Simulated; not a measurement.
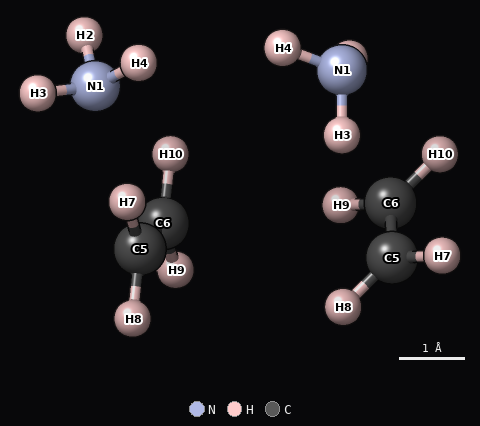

Two geometries of C2H7N (coarse preliminary run), drawn at one scale. One is the start of a relaxation, the other its converged end. The picture is a ball-and-stick view, seen from a free direction.

Computed with RKS PBE-D4/def2-SVP. (force threshold 0.03 eV/Å; at most 250 steps)

### Which geometry has the lower energy?

The left one is the relaxed one. After 27 accepted moves (32 points after the start) the energy has fallen by 0.188 eV. The largest force component goes from 0.86 to 0.019 eV/Å. The line search rejected the trial steps at points 5, 14, 20, 30, 31 of the run. The forces were under the threshold at step 18, but the run went on from there. The largest moves after the best rigid fit, 1.61 Å, are those of H4 and H9. By element the largest moves are H 1.61 Å, C 0.54 Å, N 0.31 Å. Some distances before and after: C5–H7 1.078 → 1.108 Å, C5–H8 1.078 → 1.104 Å, C5–C6 1.317 → 1.342 Å, N1–H2 1.014 → 1.030 Å. Bond angles that change, for instance: H2–N1–H4 107.6° → 105.2°, H2–N1–H3 107.1° → 105.0°. Cost: 14 s on 4 threads of Arm Neoverse V2, with other jobs on the host.

Limits of the set-up: the start holds two separate molecules, 2.7 Å apart at their closest, whose relative position is a soft coordinate.
